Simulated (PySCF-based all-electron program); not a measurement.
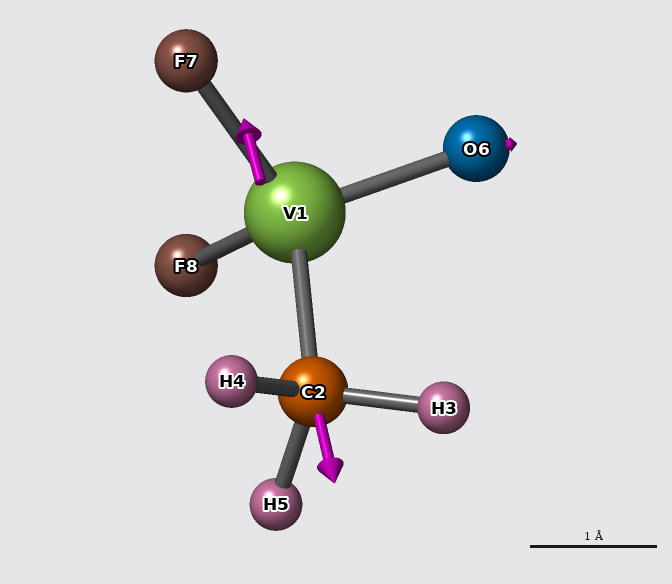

Arrows show the forces on the atoms, 0.1 Å of arrow for 1 eV/Å; forces under a tenth of the largest aren't drawn. The species is neutral and a spin singlet. Level of theory: PBE, all-electron, scalar-relativistic (Koelling-Harmon), large uncontracted Gaussian sets (PySCF-based all-electron program).

> Which bond do the forces act along most?

V1–C2, now 1.742 Å: the forces push its atoms apart, so a first step downhill lengthens it.

List the force components in the frame of the picture (x right, y up, z towards the viewer), in eV/Å.

```
atom     Fx     Fy     Fz
  V1  −1.36   5.12  −3.60
  C2   1.25  −5.32   3.89
  H3  −0.11  −0.17   0.08
  H4  −0.15   0.06  −0.04
  H5  −0.04  −0.02  −0.09
  O6   0.92   0.11  −0.12
  F7  −0.24   0.42   0.40
  F8  −0.26  −0.22  −0.53
```
